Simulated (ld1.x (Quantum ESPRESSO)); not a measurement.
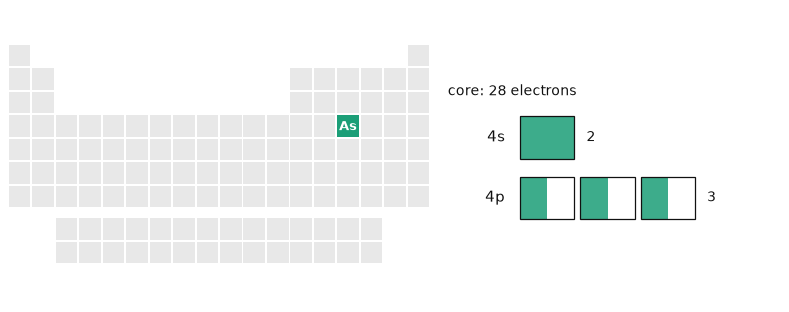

Left, the place of arsenic in the periodic table; right, the valence shells of the reference configuration: a box for each of the 2l + 1 orbitals, shaded by the share of the shell that is filled, with the electron count at the right.

## As: pseudopotential generation (part 1 of 2)

System: arsenic (As, Z = 33), core [Ar] 3d10, reference valence 4s2 4p3, valence charge 5.
Method: ultrasoft potential, revPBE, fully relativistic, made with ld1.x (Quantum ESPRESSO) 7.5.

## The input
```
 &input
   title='As', zed=33., rel=2, dft='REVPBE', iswitch=3,
   config='[Ar] 3d10 4s2 4p3', rel_dist='average',
   nld=3, rlderiv=2.35, eminld=-3.0, emaxld=5.0, deld=0.02
 /
 &inputp
   pseudotype=3, tm=.true., lloc=-1, rcloc=1.84,
   nlcc=.true., new_core_ps=.true., rcore=1.25,
   which_augfun='PSQ', rmatch_augfun=1.40,
   file_pseudopw='As.UPF', file_wfcaegen='ae.wfc', file_wfcncgen='nc.wfc', file_beta='beta', file_chi='chi', file_wfcusgen='us.wfc'
 /
4
4S  1  0   2.00   0.00  1.74  2.18  0.0
4S  1  0   0.00   1.85  1.74  2.18  0.0
4P  2  1   3.00   0.00  1.52  1.96  0.0
4P  2  1   0.00   0.25  1.52  1.96  0.0
 &test
   configts(1)='4s2 4p3'
 /
```

## Input of the test run
```
 &input
   title='As', zed=33., rel=2, dft='REVPBE', iswitch=2,
   config='[Ar] 3d10 4s2 4p3', rel_dist='average'
 /
 &test
   file_pseudo='As.UPF', nconf=8,
   configts(1)='4s2 4p3',
   configts(2)='4s2 4p2',
   configts(3)='4s2 4p1',
   configts(4)='4s2 4p0',
   configts(5)='4s0 4p5',
   configts(6)='4s1 4p4',
   configts(7)='4s1 4p3',
   configts(8)='4s2 4p2.5'
 /
```

Run as:
```bash
ld1.x < As.in > As.out
```

## Output
```
     Program LD1 v.7.5
     --------------------------- All-electron run ----------------------------

     As
     dirac relativistic calculation

     atomic number is 33.00
     dft =REVPBE   lsd =0 sic =0 latt =0  beta=0.20 tr2=1.0E-14
     Exchange-correlation= REVPBE
                           (   1   4   4   4   0   0   0)
     mesh =1209 r(mesh) =  99.83237 a.u. xmin = -7.00 dx = 0.01250
     1 Ry =  13.60569312 eV, c = 137.03599908

     n l j   nl                  e(Ry)          e(Ha)          e(eV)
     Spin orbit split results
     1 0 0.5 1S 1( 2.00)      -861.1539      -430.5769    -11716.5954
     2 0 0.5 2S 1( 2.00)      -109.2356       -54.6178     -1486.2261
     2 1 0.5 2P 1( 2.00)       -97.5751       -48.7876     -1327.5770
     2 1 1.5 2P 1( 4.00)       -94.8881       -47.4441     -1291.0189
     3 0 0.5 3S 1( 2.00)       -13.9869        -6.9935      -190.3020
     3 1 0.5 3P 1( 2.00)       -10.0707        -5.0354      -137.0189
     3 1 1.5 3P 1( 4.00)        -9.7018        -4.8509      -131.9997
     3 2 1.5 3D 1( 4.00)        -3.0144        -1.5072       -41.0136
     3 2 2.5 3D 1( 6.00)        -2.9609        -1.4805       -40.2852
     4 0 0.5 4S 1( 2.00)        -1.0605        -0.5302       -14.4287
     4 1 0.5 4P 1( 1.00)        -0.3923        -0.1961        -5.3368
     4 1 1.5 4P 1( 2.00)        -0.3723        -0.1862        -5.0661
     Averaged results
     1 0     1S 1( 2.00)      -861.1539      -430.5769    -11716.5954
     2 0     2S 1( 2.00)      -109.2356       -54.6178     -1486.2261
     2 1     2P 1( 6.00)       -95.7838       -47.8919     -1303.2049
     3 0     3S 1( 2.00)       -13.9869        -6.9935      -190.3020
     3 1     3P 1( 6.00)        -9.8248        -4.9124      -133.6727
     3 2     3D 1(10.00)        -2.9823        -1.4912       -40.5766
     4 0     4S 1( 2.00)        -1.0605        -0.5302       -14.4287
     4 1     4P 1( 3.00)        -0.3790        -0.1895        -5.1563

     final scf error:  9.6E-15 reached in  39 iterations

     Etot =   -4522.189750 Ry,   -2261.094875 Ha,  -61527.525982 eV

     Ekin =    4624.215414 Ry,    2312.107707 Ha,   62915.655863 eV
     Encl =  -10915.463301 Ry,   -5457.731651 Ha, -148512.443969 eV
     Eh   =    1936.791537 Ry,     968.395769 Ha,   26351.391298 eV
     Exc  =    -167.733401 Ry,     -83.866700 Ha,   -2282.129174 eV

     normalization and overlap integrals

     s(1S/1S) =  1.000000  <r> =   0.0455  <r2> =    0.0028  r(max) =   0.0296
     s(2S/2S) =  1.000000  <r> =   0.2025  <r2> =    0.0484  r(max) =   0.1701
     s(2P/2P) =  1.000000  <r> =   0.1747  <r2> =    0.0375  r(max) =   0.1341
     s(2P/2P) =  1.000000  <r> =   0.1783  <r2> =    0.0389  r(max) =   0.1375
     s(3S/3S) =  1.000000  <r> =   0.5980  <r2> =    0.4123  r(max) =   0.5239
     s(3P/3P) =  1.000000  <r> =   0.6099  <r2> =    0.4373  r(max) =   0.5174
     s(3P/3P) =  1.000000  <r> =   0.6205  <r2> =    0.4525  r(max) =   0.5239
     s(3D/3D) =  1.000000  <r> =   0.6753  <r2> =    0.5770  r(max) =   0.4740
     s(3D/3D) =  1.000000  <r> =   0.6800  <r2> =    0.5853  r(max) =   0.4800
     s(4S/4S) =  1.000000  <r> =   1.9424  <r2> =    4.3485  r(max) =   1.6136
     s(4P/4P) =  1.000000  <r> =   2.5186  <r2> =    7.5424  r(max) =   1.9709
     s(4P/4P) =  1.000000  <r> =   2.5727  <r2> =    7.8763  r(max) =   1.9957

     ------------------------ End of All-electron run ------------------------

     --------------------- Generating US pseudopotential ---------------------

      Generating local potential from pseudized AE potential:
      Matching radius rcloc =   1.8400

      Local pseudo, rcloc= 1.828 Estimated cut-off energy=     7.31 Ry

      Computing core charge for nlcc:

       r > 1.26 : true rho core
      Core charge pseudized with two Bessel functions
      Integrated core pseudo-charge :   9.87

     Fully relativistic calculation: |psi|^2

     Wfc 4S LC norm =  0.99992098 SC norm =  0.00007667 missing  0.00000236

     Wfc 4P LC norm =  0.99995235 SC norm =  0.00004743 missing  0.00000023

     Wfc 4P LC norm =  0.99995419 SC norm =  0.00004067 missing  0.00000514
      Wfc-us  4S rcutus= 2.178  Estimated cut-off energy=    10.27 Ry
      Wfc-us  4S rcutus= 2.178  Estimated cut-off energy=    20.61 Ry
      Wfc-us  4P rcutus= 1.971  Estimated cut-off energy=    19.27 Ry
      Wfc-us  4P rcutus= 1.971  Estimated cut-off energy=    19.21 Ry
      Wfc-us  4P rcutus= 1.971  Estimated cut-off energy=    20.45 Ry
      Wfc-us  4P rcutus= 1.971  Estimated cut-off energy=    20.31 Ry

     Q pseudized with Bessel functions
     Expected ecutrho=     130.1915 due to l1=  1   l2=  1

     ------------------- End of pseudopotential generation -------------------

     --------------------------- All-electron run ----------------------------

     As
     dirac relativistic calculation

     atomic number is 33.00
     dft =REVPBE   lsd =0 sic =0 latt =0  beta=0.20 tr2=1.0E-14
     Exchange-correlation= REVPBE
                           (   1   4   4   4   0   0   0)
     mesh =1209 r(mesh) =  99.83237 a.u. xmin = -7.00 dx = 0.01250
     1 Ry =  13.60569312 eV, c = 137.03599908

     n l j   nl                  e(Ry)          e(Ha)          e(eV)
     Spin orbit split results
     1 0 0.5 1S 1( 2.00)      -861.1539      -430.5769    -11716.5954
     2 0 0.5 2S 1( 2.00)      -109.2356       -54.6178     -1486.2261
     2 1 0.5 2P 1( 2.00)       -97.5751       -48.7876     -1327.5770
     2 1 1.5 2P 1( 4.00)       -94.8881       -47.4441     -1291.0189
     3 0 0.5 3S 1( 2.00)       -13.9869        -6.9935      -190.3020
     3 1 0.5 3P 1( 2.00)       -10.0707        -5.0354      -137.0189
     3 1 1.5 3P 1( 4.00)        -9.7018        -4.8509      -131.9997
     3 2 1.5 3D 1( 4.00)        -3.0144        -1.5072       -41.0136
     3 2 2.5 3D 1( 6.00)        -2.9609        -1.4805       -40.2852
     4 0 0.5 4S 1( 2.00)        -1.0605        -0.5302       -14.4287
     4 1 0.5 4P 1( 1.00)        -0.3923        -0.1961        -5.3368
     4 1 1.5 4P 1( 2.00)        -0.3723        -0.1862        -5.0661
     Averaged results
     1 0     1S 1( 2.00)      -861.1539      -430.5769    -11716.5954
     2 0     2S 1( 2.00)      -109.2356       -54.6178     -1486.2261
     2 1     2P 1( 6.00)       -95.7838       -47.8919     -1303.2049
     3 0     3S 1( 2.00)       -13.9869        -6.9935      -190.3020
     3 1     3P 1( 6.00)        -9.8248        -4.9124      -133.6727
     3 2     3D 1(10.00)        -2.9823        -1.4912       -40.5766
     4 0     4S 1( 2.00)        -1.0605        -0.5302       -14.4287
     4 1     4P 1( 3.00)        -0.3790        -0.1895        -5.1563

     final scf error:  9.6E-15 reached in  39 iterations

     Etot =   -4522.189750 Ry,   -2261.094875 Ha,  -61527.525982 eV

     Ekin =    4624.215414 Ry,    2312.107707 Ha,   62915.655863 eV
     Encl =  -10915.463301 Ry,   -5457.731651 Ha, -148512.443969 eV
     Eh   =    1936.791537 Ry,     968.395769 Ha,   26351.391298 eV
     Exc  =    -167.733401 Ry,     -83.866700 Ha,   -2282.129174 eV

     normalization and overlap integrals

     s(1S/1S) =  1.000000  <r> =   0.0455  <r2> =    0.0028  r(max) =   0.0296
     s(2S/2S) =  1.000000  <r> =   0.2025  <r2> =    0.0484  r(max) =   0.1701
     s(2P/2P) =  1.000000  <r> =   0.1747  <r2> =    0.0375  r(max) =   0.1341
     s(2P/2P) =  1.000000  <r> =   0.1783  <r2> =    0.0389  r(max) =   0.1375
     s(3S/3S) =  1.000000  <r> =   0.5980  <r2> =    0.4123  r(max) =   0.5239
     s(3P/3P) =  1.000000  <r> =   0.6099  <r2> =    0.4373  r(max) =   0.5174
     s(3P/3P) =  1.000000  <r> =   0.6205  <r2> =    0.4525  r(max) =   0.5239
     s(3D/3D) =  1.000000  <r> =   0.6753  <r2> =    0.5770  r(max) =   0.4740
     s(3D/3D) =  1.000000  <r> =   0.6800  <r2> =    0.5853  r(max) =   0.4800
     s(4S/4S) =  1.000000  <r> =   1.9424  <r2> =    4.3485  r(max) =   1.6136
     s(4P/4P) =  1.000000  <r> =   2.5186  <r2> =    7.5424  r(max) =   1.9709
     s(4P/4P) =  1.000000  <r> =   2.5727  <r2> =    7.8763  r(max) =   1.9957

     ------------------------ End of All-electron run ------------------------

     Computing logarithmic derivative in   2.36260
     Computing logarithmic derivative in   2.36260
     Computing the partial wave expansion
     R is outside the sphere for l=    0 j= 0.50
     R is outside the sphere for l=    0 j= 0.50
     R is outside the sphere for l=    1 j= 0.50
     R is outside the sphere for l=    1 j= 0.50
     R is outside the sphere for l=    1 j= 1.50
     R is outside the sphere for l=    1 j= 1.50

     ---------------------- Testing the pseudopotential ----------------------

     As
     dirac relativistic calculation

     atomic number is 33.00   valence charge is  5.00
     dft =REVPBE   lsd =0 sic =0 latt =0  beta=0.20 tr2=1.0E-14
     mesh =1209 r(mesh) =  99.83237 xmin = -7.00 dx = 0.01250

     n l  j  nl             e AE (Ry)       e PS (Ry)    De AE-PS (Ry)
     1 0 0.5 4S   1( 2.00)       -1.06049       -1.06049        0.00000
     2 1 0.5 4P   1( 1.00)       -0.39225       -0.39225       -0.00000
     2 1 1.5 4P   1( 2.00)       -0.37235       -0.37235        0.00000

     eps = 1.6E-15  iter =  3

     Etot =   -4522.189750 Ry,   -2261.094875 Ha,  -61527.525982 eV
     Etotps =   -31.554043 Ry,     -15.777022 Ha,    -429.314630 eV

     Ekin =       4.859835 Ry,       2.429917 Ha,      66.121423 eV
     Encl =     -25.005329 Ry,     -12.502664 Ha,    -340.214826 eV
     Ehrt =       9.848725 Ry,       4.924363 Ha,     133.998731 eV
     Ecxc =     -22.693401 Ry,     -11.346701 Ha,    -308.759451 eV
     (Ecc =     -19.109534 Ry,      -9.554767 Ha,    -259.998458 eV)
     Epseu=       1.436126 Ry,       0.718063 Ha,      19.539493 eV

     ---------------------- End of pseudopotential test ----------------------
```

## Output of the test run (extracts)
```
     ---------------------- Testing the pseudopotential ----------------------

     As
     dirac relativistic calculation

     atomic number is 33.00   valence charge is  5.00
     dft =REVPBE   lsd =0 sic =0 latt =0  beta=0.20 tr2=1.0E-14
     mesh =1209 r(mesh) =  99.83237 xmin = -7.00 dx = 0.01250

     n l  j  nl             e AE (Ry)       e PS (Ry)    De AE-PS (Ry)
     1 0 0.5 4S   1( 2.00)       -1.06049       -1.06049        0.00000
     2 1 0.5 4P   1( 1.00)       -0.39225       -0.39225       -0.00000
     2 1 1.5 4P   1( 2.00)       -0.37235       -0.37235        0.00000

     eps = 1.6E-15  iter =  3

     Etot =   -4522.189750 Ry,   -2261.094875 Ha,  -61527.525982 eV
     Etotps =   -31.554043 Ry,     -15.777022 Ha,    -429.314630 eV

     Ekin =       4.859835 Ry,       2.429917 Ha,      66.121423 eV
     Encl =     -25.005329 Ry,     -12.502664 Ha,    -340.214826 eV
     Ehrt =       9.848725 Ry,       4.924363 Ha,     133.998731 eV
     Ecxc =     -22.693401 Ry,     -11.346701 Ha,    -308.759451 eV
     (Ecc =     -19.109534 Ry,      -9.554767 Ha,    -259.998458 eV)
     Epseu=       1.436126 Ry,       0.718063 Ha,      19.539493 eV

     ---------------------- End of pseudopotential test ----------------------

     ---------------------- Testing the pseudopotential ----------------------

     As
     dirac relativistic calculation

     atomic number is 33.00   valence charge is  5.00
     dft =REVPBE   lsd =0 sic =0 latt =0  beta=0.20 tr2=1.0E-14
     mesh =1209 r(mesh) =  99.83237 xmin = -7.00 dx = 0.01250

     n l  j  nl             e AE (Ry)       e PS (Ry)    De AE-PS (Ry)
     1 0 0.5 4S   1( 2.00)       -1.71135       -1.71268        0.00134
     2 1 0.5 4P   1( 0.67)       -0.99314       -0.99390        0.00077
     2 1 1.5 4P   1( 1.33)       -0.96871       -0.96946        0.00074

     eps = 4.6E-15  iter = 10

     Etot =   -4521.520327 Ry,   -2260.760164 Ha,  -61518.418022 eV
     Etotps =   -30.884357 Ry,     -15.442179 Ha,    -420.203088 eV
     dEtot_ae =       0.669423 Ry
     dEtot_ps =       0.669686 Ry,   Delta E=      -0.000263 Ry

     Ekin =       4.401950 Ry,       2.200975 Ha,      59.891576 eV
     Encl =     -21.394142 Ry,     -10.697071 Ha,    -291.082131 eV
     Ehrt =       6.902370 Ry,       3.451185 Ha,      93.911531 eV
     Ecxc =     -22.169834 Ry,     -11.084917 Ha,    -301.635964 eV
     (Ecc =     -19.109534 Ry,      -9.554767 Ha,    -259.998458 eV)
     Epseu=       1.375299 Ry,       0.687650 Ha,      18.711899 eV

     ---------------------- End of pseudopotential test ----------------------

     ---------------------- Testing the pseudopotential ----------------------

     As
     dirac relativistic calculation

     atomic number is 33.00   valence charge is  5.00
     dft =REVPBE   lsd =0 sic =0 latt =0  beta=0.20 tr2=1.0E-14
     mesh =1209 r(mesh) =  99.83237 xmin = -7.00 dx = 0.01250

     n l  j  nl             e AE (Ry)       e PS (Ry)    De AE-PS (Ry)
     1 0 0.5 4S   1( 2.00)       -2.45121       -2.45670        0.00549  !
     2 1 0.5 4P   1( 0.33)       -1.67992       -1.68373        0.00381
     2 1 1.5 4P   1( 0.67)       -1.65061       -1.65433        0.00372

     eps = 6.3E-15  iter = 11

     Etot =   -4520.207688 Ry,   -2260.103844 Ha,  -61500.558662 eV
     Etotps =   -29.569732 Ry,     -14.784866 Ha,    -402.316698 eV
     dEtot_ae =       1.982062 Ry
     dEtot_ps =       1.984311 Ry,   Delta E=      -0.002250 Ry

     Ekin =       3.604716 Ry,       1.802358 Ha,      49.044661 eV
     Encl =     -17.097238 Ry,      -8.548619 Ha,    -232.619771 eV
     Ehrt =       4.221048 Ry,       2.110524 Ha,      57.430290 eV
     Ecxc =     -21.546292 Ry,     -10.773146 Ha,    -293.152235 eV
     (Ecc =     -19.109534 Ry,      -9.554767 Ha,    -259.998458 eV)
     Epseu=       1.248033 Ry,       0.624017 Ha,      16.980358 eV

     ---------------------- End of pseudopotential test ----------------------
```

(Continued in part 2.) Outcome of the run: generated.

The calculation behind this took 1.4 s on one thread (processor not recorded).
